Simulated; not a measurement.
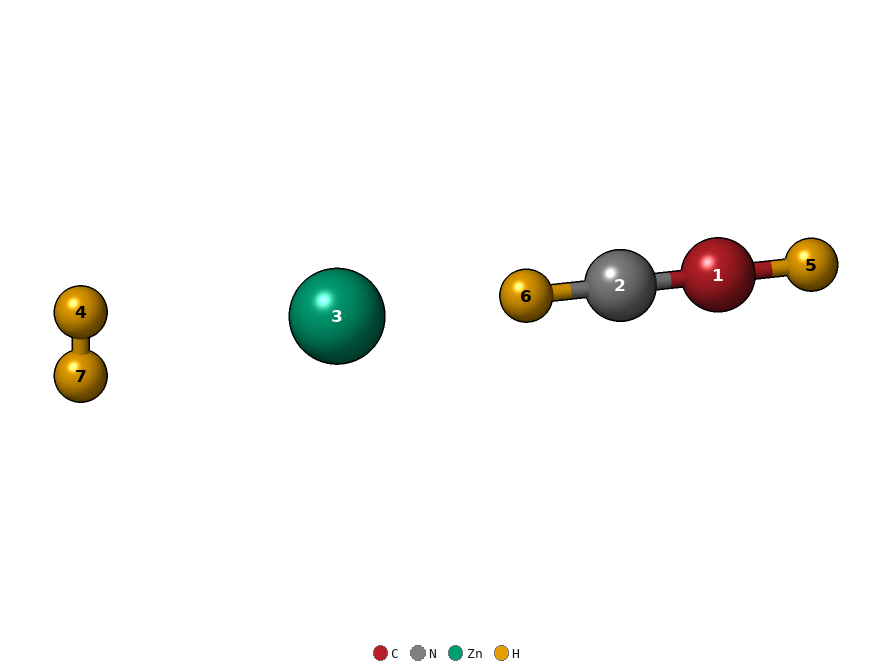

The atoms are numbered. State: charge +1, singlet. Computed geometry: PBE0-D4/def2-TZVP optimisation. No frequency run is at hand to confirm it as a minimum.

List the bonds and their lengths.

| bond | length (Å) |
| --- | --- |
| C1–N2 | 1.131 |
| C1–H5 | 1.080 |
| N2–H6 | 1.090 |
| H4–H7 | 0.749 |

Timing: a run of the PBE0-D4/def2-TZVP calculation behind this (7 atoms in its input) took 1.8 min on 2 threads of Arm Neoverse V1. The host was shared, and the program was a development build.
